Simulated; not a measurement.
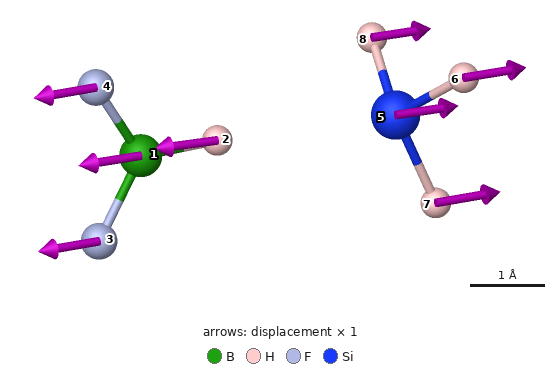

This is a relaxation of BSiH$_{4}$F$_{2}$ (multiplicity 2). The starting structure is drawn; purple arrows show the displacements, at their true length. The two geometries are superimposed by the best rigid fit.

A ball-and-stick model, seen at a tilt.

The run was meant to prepare an end point of a later path (reaction) calculation, from a guessed geometry; whether the relaxed structure still is that end point isn't judged here.

Theory: UHF/def2-SVP. Set-up: collinear spin; force threshold 0.03 eV/Å; at most 50 steps.

Describe the change and its energy.

Answer. The atom that moves furthest after the best rigid fit is H7 (0.99 Å). Largest moves by element: H 0.99 Å, F 0.95 Å, Si 0.95 Å, B 0.95 Å. Among the contacts that change: Si5–H8 1.486 → 1.481 Å. After 9 geometry steps the energy has fallen by 4.68 kcal/mol. The largest force component goes from 0.49 to 0.011 eV/Å. Cost: 9.6 s on 2 threads of Arm Neoverse V1, with other jobs on the host, peak memory 0.18 GiB.

Limits of the set-up: the start holds two separate molecules, 2.7 Å apart at their closest, whose relative position is a soft coordinate and is computed without a dispersion correction; Hartree-Fock leaves out electron correlation.
